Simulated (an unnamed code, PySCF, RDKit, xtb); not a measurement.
# Solving C3H2Li+, step by step, part 2 of 2

Given the formula C3H2Li+ (charge +1) and nothing else, which arrangement of the atoms is the most stable in the gas at 298.15 K, and what are its properties?

xtb, the unnamed code and PySCF; isolated molecules. Earlier steps stand in the parts before.

## (12) Density, orbitals and dipole (PBE0/def2-TZVPD)

Input file input.yaml:

```yaml
crystal:
  periodic: [false, false, false]
  atoms:
    - {symbol: C, position_ang: [-0.069708, 0.303480, 0.597697]}
    - {symbol: C, position_ang: [1.268142, 0.491292, 0.259034]}
    - {symbol: C, position_ang: [0.759379, 0.793560, 1.519828]}
    - {symbol: Li, position_ang: [2.822090, 0.394963, -1.086949]}
    - {symbol: H, position_ang: [-1.064547, -0.017692, 0.299676]}
    - {symbol: H, position_ang: [0.936921, 1.165391, 2.525756]}
basis:
  gaussian: {orbitals: def2-TZVPD}
hamiltonian: {xc: pbe0}
output: {forces: true, orbitals: {seedname: orbitals}}
total_charge: 1
```

Command:

```sh
$ dft run input.yaml --threads 1 --pin off --max-ram 2610MiB --events-out events.jsonl --progress --plain --runs-dir runs
```

The log of the run, shortened:

```text
Warning: RAYON_NUM_THREADS=1 ignored (pool sized by the plan → 1); use --threads N
Functional definition: PBE0
  name "PBE0"
[...]
789 factors; their error is unknown
[...]
mean field -3336.05302037 eV, -122.5976872406 hartree, gradient 6.9e-6 eV, S^2 0.000000; 0 other end points of the search recorded, 0 dependent functions left out
[...]
reference -3336.05304745 eV, -122.5976882359 hartree; 11, 11 occupied and 135, 135 virtual orbitals, 789 factors
Total energy: -3336.05304745 eV, -122.5976882359 hartree
Atom 0 at    -0.069708     0.303480     0.597697 Å, force     0.002913     0.013196     0.037998 eV/Å
Atom 1 at     1.268142     0.491292     0.259034 Å, force    -0.052343     0.003237     0.045315 eV/Å
Atom 2 at     0.759379     0.793560     1.519828 Å, force    -0.038048    -0.011024    -0.007584 eV/Å
Atom 3 at     2.822090     0.394963    -1.086949 Å, force    -0.089721     0.005564     0.077720 eV/Å
Atom 4 at    -1.064547    -0.017692     0.299676 Å, force     0.220487     0.072469     0.069950 eV/Å
Atom 5 at     0.936921     1.165391     2.525756 Å, force    -0.043288    -0.083441    -0.223399 eV/Å
Dipole moment:     0.975546    -0.060473    -0.844991 e Å
```

It took 3 s on 1 thread of Arm Neoverse V2, shared host.

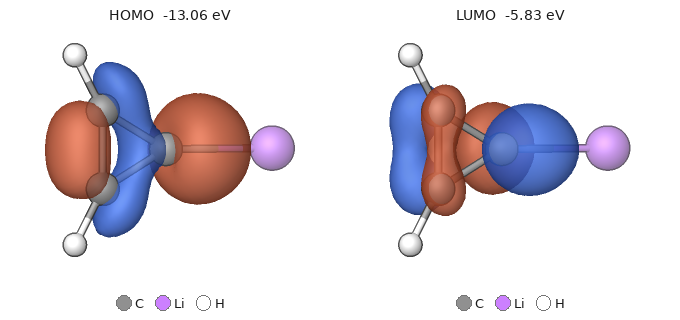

Frontier orbitals of this run, surfaces at ±0.2 Å^-3/2.

## (13) Frequencies after a tight-binding relaxation (GFN2-xTB)

Input file start.xyz:

```xyz
6
c337a
C     -0.069708     0.303480     0.597697
C      1.268142     0.491292     0.259034
C      0.759379     0.793560     1.519828
Li     2.822090     0.394963    -1.086949
H     -1.064547    -0.017692     0.299676
H      0.936921     1.165391     2.525756
```

Command:

```sh
$ xtb start.xyz --gfn 2 --ohess tight --chrg 1
```

The log of the run, shortened:

```text
* xtb version 6.7.1
[...]
          :  # basis functions                  18          :
[...]
          :  # electrons                        14          :
[...]
          :  Hamiltonian                  GFN2-xTB          :
[...]
          :  net charge                          1          :
          :  unpaired electrons                  0          :
[...]
   *** convergence criteria satisfied after 10 iterations ***
[...]
   *** GEOMETRY OPTIMIZATION CONVERGED AFTER 10 ITERATIONS ***
[...]
   *** convergence criteria satisfied after 3 iterations ***
[...]
         ::                     SUMMARY                     ::
         :::::::::::::::::::::::::::::::::::::::::::::::::::::
         :: total energy              -7.164110241645 Eh    ::
         :: gradient norm              0.000180494480 Eh/a0 ::
         :: HOMO-LUMO gap              3.913801988554 eV    ::
         ::.................................................::
         :: SCC energy                -7.312573628434 Eh    ::
         :: -> isotropic ES            0.117227997853 Eh    ::
         :: -> anisotropic ES         -0.013302571407 Eh    ::
         :: -> anisotropic XC          0.009723669794 Eh    ::
         :: -> dispersion             -0.001874569967 Eh    ::
         :: repulsion energy           0.148463386789 Eh    ::
         :: add. restraining           0.000000000000 Eh    ::
         :: total charge               1.000000000000 e     ::
         :::::::::::::::::::::::::::::::::::::::::::::::::::::
[...]
         7        2.0000           -0.6073953             -16.5281 (HOMO)
         8                         -0.4635658             -12.6143 (LUMO)
[...]
     #   Z          covCN         q      C6AA      α(0)
     1   6          2.889     0.072    26.379     8.421
     2   6          2.720    -0.117    30.932     9.105
     3   6          2.889     0.072    26.379     8.421
     4   3          0.762     0.656    39.558    20.208
     5   1          0.927     0.158     1.341     1.811
     6   1          0.927     0.158     1.341     1.811
[...]
          | TOTAL ENERGY               -7.164110241645 Eh   |
          | TOTAL ENTHALPY             -7.125244043652 Eh   |
          | TOTAL FREE ENERGY          -7.156367404257 Eh   |
          | GRADIENT NORM               0.000180505879 Eh/α |
[...]
```

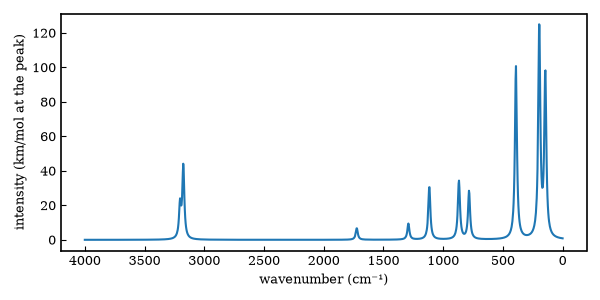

Harmonic infrared spectrum, unscaled, lines broadened by 10 cm⁻¹.

## (14) Electronic excitations (TD-B3LYP/def2-SVPD)

An in-house driver calls PySCF's response routines at TD-B3LYP/def2-SVPD; it has no typed input.

The log of the run:

```text
coarse grid: 5576 points
cycle   1  E = -122.6088826280  dE =  6.552e-01  |g| = 2.029e-01  |ddm| = 3.391e+00
cycle   2  E = -122.6010740580  dE =  7.809e-03  |g| = 2.658e-01  |ddm| = 1.077e+00
cycle   3  E = -122.6206023033  dE = -1.953e-02  |g| = 3.347e-02  |ddm| = 3.929e-01
cycle   4  E = -122.6208441610  dE = -2.419e-04  |g| = 1.295e-02  |ddm| = 5.830e-02
cycle   5  E = -122.6208897703  dE = -4.561e-05  |g| = 1.067e-03  |ddm| = 1.979e-02
cycle   6  E = -122.6208900892  dE = -3.189e-07  |g| = 1.136e-04  |ddm| = 2.930e-03
final grid: 55216 points
cycle   7  E = -122.6404578359  dE = -4.562e-05  |g| = 2.957e-03  |ddm| = 6.575e-02
cycle   8  E = -122.6404579813  dE = -1.454e-07  |g| = 2.986e-03  |ddm| = 1.471e-02
cycle   9  E = -122.6404604849  dE = -2.504e-06  |g| = 7.125e-04  |ddm| = 4.847e-03
cycle  10  E = -122.6404605991  dE = -1.142e-07  |g| = 2.309e-04  |ddm| = 1.144e-03
cycle  11  E = -122.6404606128  dE = -1.374e-08  |g| = 1.410e-05  |ddm| = 3.847e-04
cycle  12  E = -122.6404606129  dE = -5.298e-11  |g| = 3.051e-06  |ddm| = 3.646e-05
converged SCF energy = -122.6404606129

Static polarisability (au): isotropic 28.707, principal 21.376 31.832 32.912

Singlet excitations
state   eV       nm        f      main configurations
  1   5.3205    233.0   0.00000   H->L+1 0.99
  2   5.4489    227.5   0.02331   H->L 0.98
  3   6.6555    186.3   0.00000   H-1->L 0.98
  4   6.9031    179.6   0.05385   H->L+2 0.99
  5   6.9786    177.7   0.00003   H-1->L+1 0.99
  6   7.7812    159.3   0.02333   H->L+3 0.97
  7   8.3676    148.2   0.03269   H->L+4 0.98
  8   8.7247    142.1   0.00151   H-1->L+2 0.99

Triplet excitations (Tamm-Dancoff, eV): 4.1658 5.0252 6.1801
```

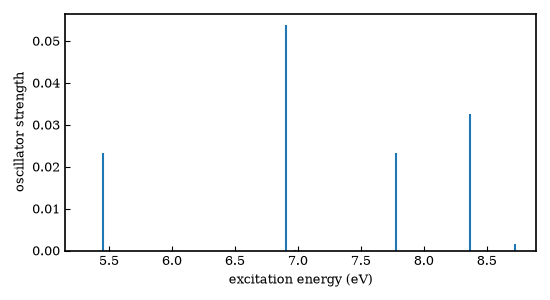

Vertical excitations as sticks.

The roots found:

```
excited state  energy (eV)  strength
            1        5.321    0.0000
            2        5.449    0.0233
            3        6.655    0.0000
            4        6.903    0.0539
            5        6.979    0.0000
            6        7.781    0.0233
            7        8.368    0.0327
            8        8.725    0.0015
```

## (15) NMR shieldings (GIAO PBE0/pcSseg-1)

An in-house driver calls PySCF's response routines at GIAO PBE0/pcSseg-1; it has no typed input.

The log of the run:

```text
coarse grid: 5576 points
cycle   1  E = -122.5126546564  dE =  6.963e-01  |g| = 1.946e-01  |ddm| = 2.086e+00
cycle   2  E = -122.5095942736  dE =  3.060e-03  |g| = 2.292e-01  |ddm| = 4.082e-01
cycle   3  E = -122.5233960873  dE = -1.380e-02  |g| = 3.361e-02  |ddm| = 2.185e-01
cycle   4  E = -122.5236444207  dE = -2.483e-04  |g| = 1.097e-02  |ddm| = 3.012e-02
cycle   5  E = -122.5236748174  dE = -3.040e-05  |g| = 1.196e-03  |ddm| = 1.051e-02
cycle   6  E = -122.5236752141  dE = -3.967e-07  |g| = 1.217e-04  |ddm| = 1.335e-03
final grid: 55216 points
cycle   7  E = -122.5380426089  dE = -4.192e-05  |g| = 3.930e-03  |ddm| = 2.250e-02
cycle   8  E = -122.5380435126  dE = -9.037e-07  |g| = 3.585e-03  |ddm| = 7.051e-03
cycle   9  E = -122.5380469677  dE = -3.455e-06  |g| = 6.434e-04  |ddm| = 3.256e-03
cycle  10  E = -122.5380470530  dE = -8.531e-08  |g| = 2.410e-04  |ddm| = 6.010e-04
cycle  11  E = -122.5380470674  dE = -1.440e-08  |g| = 9.205e-06  |ddm| = 2.165e-04
cycle  12  E = -122.5380470674  dE = -2.353e-11  |g| = 2.724e-06  |ddm| = 1.886e-05
converged SCF energy = -122.5380470674

GIAO shielding tensors (ppm)
atom      isotropic    diamagn.    paramagn.     s11        s22        s33       span
  0 C      -16.206     247.964    -264.169   -149.490   -103.204    204.078    353.568
  1 C      -51.319     249.201    -300.521   -321.496    -87.412    254.949    576.445
  2 C      -16.206     259.010    -275.216   -149.490   -103.205    204.078    353.568
  3 Li      91.126      95.859      -4.733     84.487     90.940     97.952     13.465
  4 H       19.802      27.972      -8.169     12.655     22.952     23.800     11.145
  5 H       19.802      29.532      -9.730     12.655     22.952     23.800     11.145
```

Isotropic shieldings, averaged over atoms that the bond graph makes equivalent (absolute, not shifts):

```
 atoms  shielding (ppm)
C1, C3            -16.2
    C2            -51.3
   Li4             91.1
H5, H6            19.80
```

## (16) One electron fewer at the same geometry (PBE0/def2-TZVPD)

Changes to input.yaml since step 12:

```diff
@@ -10,5 +10,9 @@
 basis:
-  gaussian: {orbitals: def2-TZVPD}
-hamiltonian: {xc: pbe0}
-output: {forces: true, orbitals: {seedname: orbitals}}
-total_charge: 1
+  gaussian:
+    orbitals: def2-TZVPD
+total_charge: 2
+magnetization:
+  spin_polarized: true
+  initial_magnetization: 1
+hamiltonian:
+  xc: {name: PBE0}
```

Command:

```sh
$ dft run input.yaml --threads 1 --pin off --max-ram 2610MiB --events-out events.jsonl --progress --plain --runs-dir runs
```

The log of the run:

```text
Warning: RAYON_NUM_THREADS=1 ignored (pool sized by the plan → 1); use --threads N
[... 2 set-up lines as earlier in the session ...]
  parameter a = 0.25
  parameter kappa = 0.804
  parameter beta = 0.06672455060314922
  exchange = (1 - a)*pbe_x(kappa = kappa, mu = beta*pi^2/3) + a*exact_x
  correlation = pbe_c(beta = beta)
789 factors; their error is unknown
mean field evaluation 1: about -3308.2416 eV, gradient 5.2e1 eV
mean field evaluation 2: about -3303.9836 eV, gradient 5.7e1 eV
mean field evaluation 4: about -3320.2983 eV, gradient 3.4e0 eV
mean field evaluation 8: about -3320.3454 eV, gradient 3.5e-2 eV
mean field evaluation 16: about -3320.3455 eV, gradient 3.8e-5 eV
mean field -3320.34545092 eV, -122.0204447103 hartree, gradient 3.8e-5 eV, S^2 0.754504; 0 other end points of the search recorded, 0 dependent functions left out
reference -3320.34547246 eV, -122.0204455017 hartree; 11, 10 occupied and 135, 136 virtual orbitals, 789 factors
Total energy: -3320.34547246 eV, -122.0204455017 hartree
```

Run time: 4.5 s. Hardware: 1 thread of Arm Neoverse V2, shared host.

Difference from the parent: 15.71 eV.

## (17) One electron more at the same geometry (PBE0/def2-TZVPD)

Changes to input.yaml since step 16:

```diff
@@ -12,3 +12,2 @@
     orbitals: def2-TZVPD
-total_charge: 2
 magnetization:
@@ -17,2 +16,4 @@
 hamiltonian:
-  xc: {name: PBE0}
+  xc: pbe0
+scf:
+  lower_state_search: "off"
```

Command:

```sh
$ dft run input.yaml --threads 1 --pin off --max-ram 2610MiB --events-out events.jsonl --progress --plain --runs-dir runs
```

The log of the run, shortened:

```text
Warning: RAYON_NUM_THREADS=1 ignored (pool sized by the plan → 1); use --threads N
[... 2 set-up lines as earlier in the session ...]
[...]
789 factors; their error is unknown
[...]
mean field -3340.11049880 eV, -122.7467968227 hartree, gradient 2.4e-6 eV, S^2 0.753114; 0 other end points of the search recorded, 0 dependent functions left out
reference -3340.11053823 eV, -122.7467982717 hartree; 12, 11 occupied and 134, 135 virtual orbitals, 789 factors
Total energy: -3340.11053823 eV, -122.7467982717 hartree
Checks for a lower state left out: stability, starts, cluster_reference, orbital_swaps, neighbouring_geometries, increment
```

Wall time 5.4 s (1 thread of Arm Neoverse V2, shared host).

Parent less the species with the added electron: 4.06 eV.

## (18) The triplet at the same geometry (PBE0/def2-TZVPD)

Changes to input.yaml since step 17:

```diff
@@ -12,8 +12,7 @@
     orbitals: def2-TZVPD
+total_charge: 1
 magnetization:
   spin_polarized: true
-  initial_magnetization: 1
+  initial_magnetization: 2
 hamiltonian:
-  xc: pbe0
-scf:
-  lower_state_search: "off"
+  xc: {name: PBE0}
```

Command:

```sh
$ dft run input.yaml --threads 1 --pin off --max-ram 2610MiB --events-out events.jsonl --progress --plain --runs-dir runs
```

The log of the run, shortened:

```text
Warning: RAYON_NUM_THREADS=1 ignored (pool sized by the plan → 1); use --threads N
[... 7 set-up lines as earlier in the session ...]
789 factors; their error is unknown
mean field evaluation 1: about -3320.9788 eV, gradient 4.7e1 eV
mean field evaluation 2: about -3309.6787 eV, gradient 5.9e1 eV
mean field evaluation 4: about -3331.8836 eV, gradient 3.1e0 eV
mean field evaluation 8: about -3331.9374 eV, gradient 2.3e-1 eV
mean field evaluation 16: about -3331.9361 eV, gradient 2.2e-3 eV
mean field -3331.93610793 eV, -122.4463934990 hartree, gradient 1.5e-5 eV, S^2 2.006078; 2 other end points of the search recorded, 0 dependent functions left out
reference -3331.93614416 eV, -122.4463948305 hartree; 12, 10 occupied and 134, 136 virtual orbitals, 789 factors
Total energy: -3331.93614416 eV, -122.4463948305 hartree
```

It took 7.2 s on 1 thread of Arm Neoverse V2, shared host.

It lies 4.12 eV above the singlet.

## (19) Stability of the closed-shell solution (PBE0/def2-SVP)

Input file input.xyz:

```xyz
6

C     -0.069708     0.303480     0.597697
C      1.268142     0.491292     0.259034
C      0.759379     0.793560     1.519828
Li     2.822090     0.394963    -1.086949
H     -1.064547    -0.017692     0.299676
H      0.936921     1.165391     2.525756
```

Input file job.py:

```python
from pyscf import gto, dft

mol = gto.Mole()
mol.atom = 'input.xyz'
mol.verbose = 3
mol.basis = 'def2-svp'
mol.charge = 1
mol.max_memory = 1860
mol.spin = 0
mol.build()

mf = dft.RKS(mol)
mf.xc = 'pbe0'
mf = mf.density_fit(auxbasis='def2-universal-jkfit')
mf.max_cycle = 100
mf.grids.level = 3
mf.kernel()
if not mf.converged:
    mf = mf.newton().run(mf.mo_coeff, mf.mo_occ)

energy = mf.e_tot
print('E = %.10f Eh' % energy)
mo_i, mo_e, stable_i, stable_e = mf.stability(internal=True, external=True, return_status=True)
print('stable: internal', stable_i, 'external', stable_e)
```

Command:

```sh
$ OMP_NUM_THREADS=1 python job.py
```

The log of the run:

```text
converged SCF energy = -122.469351612714
E = -122.4693516127 Eh
<class 'pyscf.df.df_jk.DFRKS'> wavefunction is stable in the internal stability analysis
<class 'pyscf.df.df_jk.DFRKS'> wavefunction is stable in the real -> complex stability analysis
<class 'pyscf.df.df_jk.DFRKS'> wavefunction is stable in the RHF/RKS -> UHF/UKS stability analysis
stable: internal True external True
```

## (20) Summary of results

This closing draws on all 2 parts.

```
                                                      quantity                                                                   value
                                        lowest structure found                                           [Li][c]1c[cH+]1, singlet, C2v
                                                 next finalist                     [Li][C]#C[CH2+], singlet, 15.6 kcal/mol higher in G
                     share at equilibrium, among the finalists                                                                 100.0 %
                                                        funnel  16 starts, 4 minima at GFN2-xTB, 7 screening runs, 3 relaxed, 3 ranked
harmonic wavenumbers, lowest and highest (PBE0-D3(BJ)/pcseg-1)                                                       199 and 3310 cm⁻¹
                           rotational constants, same geometry                                                1.06, 0.264, 0.2114 cm⁻¹
                                 HOMO energy (PBE0/def2-TZVPD)                                                               -13.06 eV
                                 LUMO energy (PBE0/def2-TZVPD)                                                                -5.83 eV
                               HOMO–LUMO gap (PBE0/def2-TZVPD)                                                                 7.24 eV
                        lowest excitation (TD-B3LYP/def2-SVPD)                                                     5.32 eV (f = 0.000)
                  strongest of the states computed, same level                                                     6.90 eV (f = 0.054)
           lowest triplet excitation, same level, Tamm-Dancoff                                                                 4.17 eV
                                    vertical ionisation energy                                                                15.71 eV
                vertical recombination energy (electron added)                                                                 4.06 eV
                                 vertical triplet less singlet                                                                +4.12 eV
```

What this shows: The search ends on `[Li][c]1c[cH+]1`. The margin of 15.6 kcal/mol over the next finalist is beyond the usual error of the last level; it says nothing of structures that weren't ranked. GFN2-xTB, HF/STO-3G, r2SCAN-D4/def2-SVP, PBE0-D3(BJ)/pcseg-1, HF/def2-TZVPP and MP2/def2-TZVPP already put its bonding pattern lowest among the structures in one piece. A large T1 diagnostic among the finalists warns that one reference determinant may not suffice. It concerns: the finalist [Li][CH]=C=[CH+] (singlet). Lowest found is not proven lowest: the search is finite, and each finalist counts with one conformer. Patterns outside the rules of the enumeration were met only by chance. Bonds to the alkali or alkaline-earth atom are largely ionic, and its place along soft bends is ill-defined.
